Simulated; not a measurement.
# Single-point calculation, with input and output: TaSi

TaSi (Fm-3m, 2 atoms in the cell), computed with DFT, PBE, PAW with the program's default frozen-core files, scalar-relativistic, no spin polarisation.

Its volume is 0.49 times that of the source entry. It belongs to a series of runs on one base structure; here: volume scaled by 0.494, to set the pressure. Figures and captions count atoms from 1; the log counts them from 0 in places.

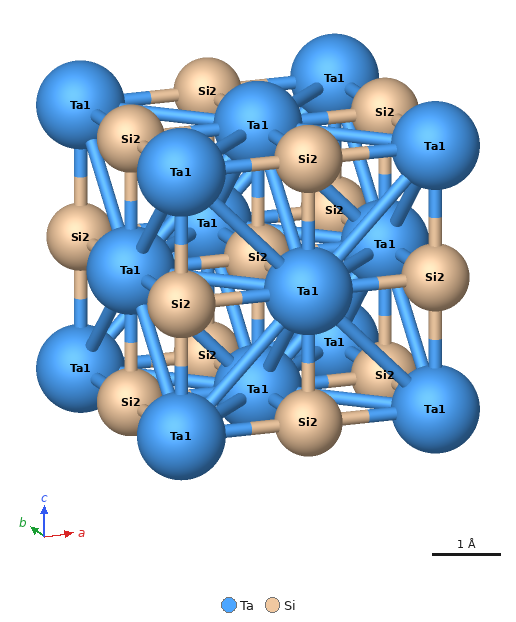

The input geometry (ball-and-stick view of the cell 4 times as large as that of the calculation, set on its symmetry axes, seen slightly off an axis; atoms are numbered from 1 in the order of the input). An atom can appear more than once, as a periodic image. Near neighbours in the periodic cell (some may lie outside the picture): Ta has 6 Si at 2.04 Å and 12 Ta at 2.88 Å; Si has 6 Ta at 2.04 Å.

The input:
```yaml
crystal:
  lattice:
    - [0.0, 2.0356669966, 2.0356669966]
    - [2.0356669966, 0.0, 2.0356669966]
    - [2.0356669966, 2.0356669966, 0.0]
  atoms:
    - { symbol: Ta, position: [0.0, 0.0, 0.0] }
    - { symbol: Si, position: [0.5, 0.5, 0.5] }
kpoints:
  mp_grid: { grid: [16, 16, 16] }
scf:
  occupations: { method: fermi_dirac, width: 0.1 }
hamiltonian:
  xc: pbe
  pseudopotentials: { kind: paw }
output:
  forces: true
  stress: true
  eigenvalues: true
```

Run as:
```bash
dft run input.yaml --threads 1 --pin off --max-ram 3584MiB --backend cpu --events-out ev --progress --plain --runs-dir out
```

Output:
```
Engine: dft, aarch64-unknown-linux-gnu
Pseudopotentials: kind: paw
Pseudopotential: Ta, paw, valence charge 13, recommended cutoff 420 eV (normal), Ta.paw
Pseudopotential: Si, paw, valence charge 4, recommended cutoff 420 eV (normal), Si.paw
Functional definition: PBE
  parameter kappa = 0.804
  parameter beta = 0.06672455060314922
  exchange = pbe_x(kappa = kappa, mu = beta*pi^2/3)
  correlation = pbe_c(beta = beta)
Crystal: 2 atoms, lattice volume = 16.871 Å³
Basis set: ecut = 420 eV, 331 PW (Γ), exchange–correlation on 40×40×40 points (8 copies of the dense FFT grid, shifted against one another)
Bands: 13, of which v1, the nominal top of the filled ones, is band 9 counted from 1 (8 counted from 0)
Symmetry: 48 space group operations
Space group: Fm-3m (ITA 225), of the structure as read, at distance tolerance 2.6e-5 Å
k-points: 145 of 4096
Non-local potential: Ta, projectors of the file, l = 0: 3, l = 1: 2, l = 2: 2, l = 3: 1
Non-local potential: Si, projectors of the file, l = 0: 2, l = 1: 2, l = 2: 2
PAW form: soft (Blöchl's): semilocal exchange-correlation on the pseudo side does not see the compensation charge
PAW one-centre angular grid: Ta, 590 points (default); XC on 64 Gauss nodes
PAW one-centre angular grid: Si, 110 points (default); XC on 64 Gauss nodes
Initial density: superposition of atomic densities (neutral atoms: chi_scale 0, normalization atom), corrected by the library's trained network
Initial wavefunctions: pseudopotential atomic-orbital guess
Functional: x = pbe(κ = 0.804, μ = 0.2195149727645171), c = pbe(β = 0.06672455060314922)
SCF iter   1: F=—  HF=-10555.483832 eV  |F-HF|=—  |Δ(HF+E_count)|=         —  Δρ=8.57e-2  dr2=9.77e-1  ethr=1.77e-3  ⟨swp⟩=5.2  Hψ=11808  notcnv=0
preconditioner: auto → none  [metal: Δε(μ)=0.062 eV  Ē_g=12.787 eV  σ=0.100 eV  W_gap=0.15  n_scr=8 (ndim 8)  ℏωp=27.1 eV  f_vac=0.002  D(μ)=0.56/eV (n_scr^D=0)  sad-step TF]
SCF iter   2: F=—  HF=-10555.218066 eV  |F-HF|=—  |Δ(HF+E_count)|=   2.66e-1  Δρ=5.12e-2  dr2=3.61e-1  ethr=1.77e-3  ⟨swp⟩=2.0  Hψ=3624  notcnv=0  defer=6
SCF iter   3: F=—  HF=-10555.053933 eV  |F-HF|=—  |Δ(HF+E_count)|=   1.64e-1  Δρ=2.50e-3  dr2=7.78e-4  ethr=1.77e-3  ⟨swp⟩=2.5  Hψ=3339  notcnv=0  defer=6
SCF iter   4: F=—  HF=-10555.053801 eV  |F-HF|=—  |Δ(HF+E_count)|=   1.32e-4  Δρ=8.69e-4  dr2=1.29e-4  ethr=4.58e-6  ⟨swp⟩=2.3  Hψ=3740  notcnv=0  defer=6
SCF iter   5: F=—  HF=-10555.053753 eV  |F-HF|=—  |Δ(HF+E_count)|=   4.85e-5  Δρ=9.18e-5  dr2=7.99e-7  ethr=7.62e-7  ⟨swp⟩=2.0  Hψ=2770  notcnv=0  defer=6
SCF iter   6: F=—  HF=-10555.053767 eV  |F-HF|=—  |Δ(HF+E_count)|=   1.38e-5  Δρ=1.34e-5  dr2=9.91e-9  ethr=5.88e-10  ⟨swp⟩=7.5  Hψ=10007  notcnv=0
SCF iter   7: F=-10555.053767 eV  HF=-10555.053767 eV  |F-HF|=1.20e-10  |Δ(HF+E_count)|=   1.29e-8  Δρ=1.38e-6  dr2=1.55e-10  ethr=5.83e-11  ⟨swp⟩=2.2  Hψ=5692  notcnv=0
SCF 1 converged in 7 iterations: F = -10555.053767 eV  dr2 = 1.55e-10
  greatest PAW one-centre occupation: 1.000 electrons in one spin orbital (limit 2), on the Ta atom at site 0 (counted from 0), in its partial waves of l = 0
SCF converged after 7 iterations
Free energy (F): -10555.053767 eV
Harris-Foulkes:  -10555.053767 eV  (|F-HF|=1.20e-10)
Internal energy: -10555.036579 eV  (E = F + TS)
E sigma→0 (E₀):  -10555.045173 eV
Entropy (-TS):   -0.017188 eV (-8.594 meV/atom)
Fermi energy:    31.055953 eV
--- Per-component energies (eV) ---
  E_band       = 124.453494
  E_kinetic    = 469.297758
  E_local      = -344.018201  (includes V_loc(G=0)·N_el)
  E_nonlocal   = 63.612550
  E_hartree    = 170.467518
  E_xc         = -294.033878
  E_vxc        = -277.212224  (∫ρ·V_xc dr)
  E_paw        = -8919.971883  (= ΣΔE_a)
  E_vpaw       = -128.161335  (= ΣTr[D̂ρ^β])
  E_aug_tail   = 0.000102  (compensation charges beyond the density's cutoff)
  E_ewald      = -1700.390544
  E_smearing   = -0.017188  (= −TS)
  E_closure    = -0.000000  (closes the sum)
  Σ components = -10555.053767   (vs F -10555.053767, Δ=0.00e0)
--- Forces (eV/Å), atoms counted from 1 ---
  atom   1  Ta    -0.00000000    -0.00000000     0.00000000
  atom   2  Si    -0.00000000     0.00000000     0.00000000
  max |Σ_I F_I| component: 2.33e-30 eV/Å
--- Stress (GPa, compression-positive) ---
      425.969670       0.000000      -0.000000
        0.000000     425.969670       0.000000
       -0.000000       0.000000     425.969670
  P = ⅓ Tr σ = 425.9697 GPa (4259.697 kbar)
--- Band table (eV; the first three rows and the last of 145) ---
  k-point 0: bands = ["-36.3053", "-2.9044", "-2.9044", "-2.9044", "15.1965", "26.4994", "26.4994", "26.4994", "28.7215", "28.7215", "36.3000", "36.3000", "36.3000"]
  k-point 1: bands = ["-36.2975", "-3.0013", "-2.9163", "-2.9163", "15.3982", "26.3065", "26.5932", "26.5932", "28.5402", "28.5402", "36.2229", "36.7344", "36.7344"]
  k-point 2: bands = ["-36.2753", "-3.2696", "-2.9499", "-2.9499", "15.9689", "25.8320", "26.7198", "26.7198", "28.2866", "28.2866", "35.9551", "37.8953", "37.8953"]
  k-point 144: bands = ["-36.0457", "-4.2725", "-4.2725", "-3.7547", "20.4963", "24.5868", "24.5868", "25.6150", "35.1743", "35.2754", "35.2754", "36.6342", "41.8221"]
```

Results in brief:

```json
{"quantity": "outcome", "value": "converged"}
{"quantity": "space group (tolerance 0.01 Å)", "value": "Fm-3m (225)"}
{"quantity": "electrons treated", "value": "17"}
{"quantity": "free energy", "value": "−10555.0538 eV"}
{"quantity": "Fermi energy", "value": "31.056 eV"}
{"quantity": "pressure", "value": "425.97 GPa"}
{"quantity": "largest force (length of the vector)", "value": "under 0.001 eV/Å"}
{"quantity": "hardware", "value": "1 thread of Arm Neoverse V2, 112 GiB of memory available, shared host"}
{"quantity": "wall time", "value": "2 s"}
{"quantity": "peak memory", "value": "0.3 GiB"}
```

Notes:

Spin–orbit coupling is left out, which matters for Ta. The cell is under a pressure of 426 GPa at this level, so it is not at its equilibrium volume.
